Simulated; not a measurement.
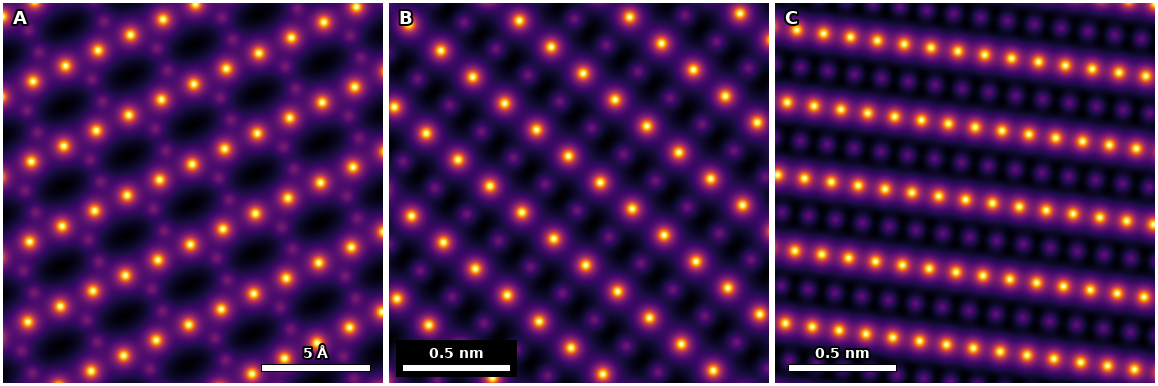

Three views of AcC (P6_3/mmc, No. 194) along different zone axes. Computed as the sum of neutral-atom potentials (tabulated electron scattering factors, B = 0.3 Å²) projected along the beam and smoothed by 0.25 Å; brighter is more positive. The display is stretched by a gamma of 0.6; percentages refer to the linear signal. Structure used: the end point of a relaxation at fixed volume with DFT PBE, scalar-relativistic, plane waves, PAW; the starting structure was generated, so it need not be a known form of this composition.

```yaml
crystal:
  lattice:
    - [3.89006, 0.00000, 0.00000]
    - [-1.94503, 3.36889, 0.00000]
    - [0.00000, 0.00000, 6.87036]
  atoms:
    - { symbol: Ac, position: [0.00000, 0.00000, 0.00000] }
    - { symbol: Ac, position: [0.00000, 0.00000, 0.50000] }
    - { symbol: C, position: [0.33333, 0.66667, 0.25000] }
    - { symbol: C, position: [0.66667, 0.33333, 0.75000] }
```

**Match the panels to the zone axes [101], [210] and [310].**

A is [101]: projected cell 3.39 × 3.77 Å, 117°, plane group c2mm. B is [210]: projected cell 1.95 × 3.44 Å, 90°, plane group p2mm. C is [310]: projected cell 1.27 × 6.87 Å, 90°, plane group p2mg.

Time and hardware: the PBE fixed-volume relaxation behind this (4 atoms in its input) took 9.7 s of wall time on 2 threads (processor not recorded). The program was a development build.
